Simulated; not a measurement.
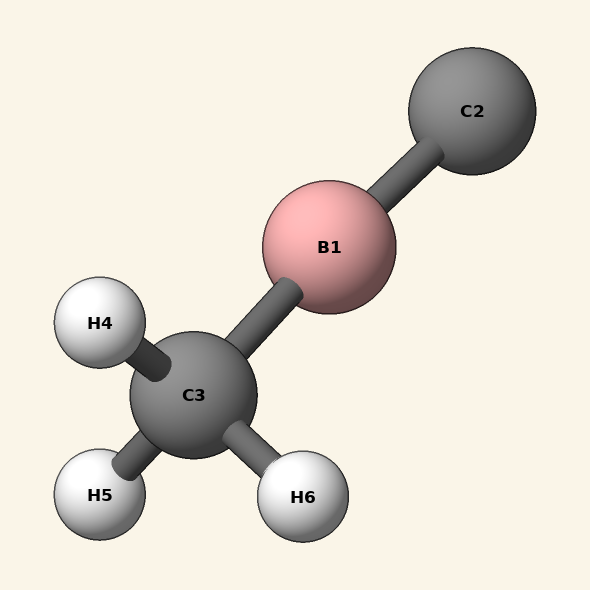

The questions are on Mulliken charges. The geometry was computed by an optimisation with PBE0-D4/def2-TZVP. No frequency run is at hand to confirm it as a minimum. Method: RKS PBE0-D4/def2-TZVP.

Q: Which atom carries the highest charge (most positive or least negative)?

A: H6 (0.18 e).

Q: And the lowest?

A: C3 (−0.36 e).

Give the Mulliken charges atom by atom.

| atom | value (e) |
| --- | --- |
| B1 | −0.06 |
| C2 | −0.11 |
| C3 | −0.36 |
| H4 | 0.17 |
| H5 | 0.17 |
| H6 | 0.18 |

Mulliken values depend strongly on the basis set and can even reverse the polarity of a bond.

Cost: the PBE0-D4/def2-TZVP run behind this (6 atoms in its input) took 11 s of wall time on 2 threads of Intel Xeon Gold 6455B. The host was shared with other jobs. The program was a development build.
